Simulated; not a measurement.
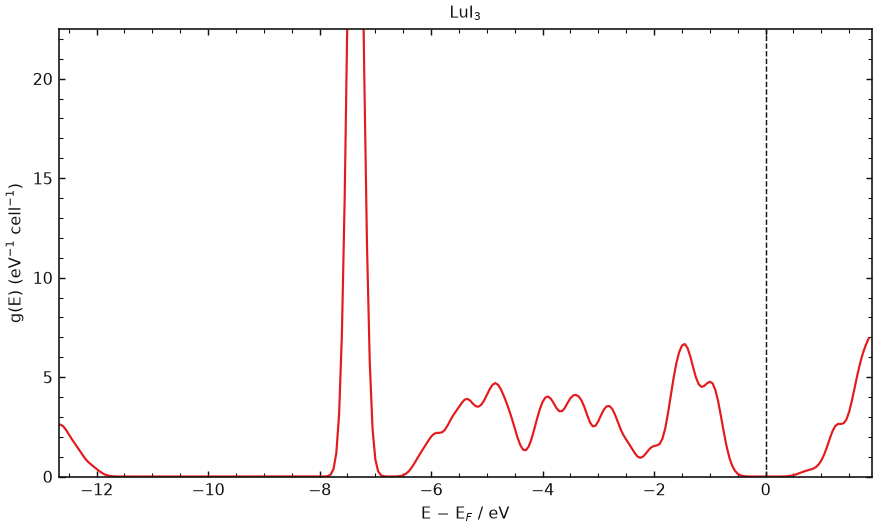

Density of states. Energies are counted from the Fermi level. The curve is built from the levels of the k mesh with Gaussians 0.3 eV wide, which also blur the band edges.

Input of the run:

```
crystal:
  lattice:
    - [0.0, 3.963465456, 3.963465456]
    - [3.963465456, 0.0, 3.963465456]
    - [3.963465456, 3.963465456, 0.0]
  atoms:
    - { symbol: Lu, position: [0.0, 0.0, 0.0] }
    - { symbol: I, position: [0.25, 0.25, 0.25] }
    - { symbol: I, position: [0.75, 0.75, 0.75] }
    - { symbol: I, position: [0.5, 0.5, 0.5] }
kpoints:
  mp_grid: { grid: [6, 6, 6] }
  band_path:
    path:
      - [0.0, 0.0, 0.0]
      - [0.5, 0.0, 0.5]
      - [0.625, 0.25, 0.625]
      - [0.375, 0.375, 0.75]
      - [0.5, 0.5, 0.5]
      - [0.5, 0.25, 0.75]
    npoints: 1
hamiltonian:
  xc: r2scan
  dispersion: rvv10
scf:
  occupations: { method: fermi_dirac, width: 0.03 }
  n_extra_bands: 5
output:
  forces: true
  stress: true
  eigenvalues: true
  write_density: true
  write_potential: true
  elf: true
  volumetric_format: npy
```

Run as:
```bash
dft run input.yaml --threads 2 --pin off --max-ram 2211MiB --backend cpu --events-out ev --progress --plain --runs-dir out
```

Q: Metal or insulator, going by the density of states?

A: There is a gap; over the k points computed it is 1.34 eV (direct among those points).

Q: How wide is the upper valence band?

A: The upper group of valence states starts about 5.6 eV under the valence-band top (which lies at −0.7 eV on this axis), with a gap beneath it; it holds about 18 electrons a cell.

Spin-orbit coupling is left out, which matters for Lu and I.

Run time: the r2SCAN+rVV10 single point behind this (4 atoms in its input) needed 14 s (wall time) on 2 threads of Arm Neoverse V1, with a peak memory of 0.96 GiB. The host was shared, so the time is rough. The program was a development build.
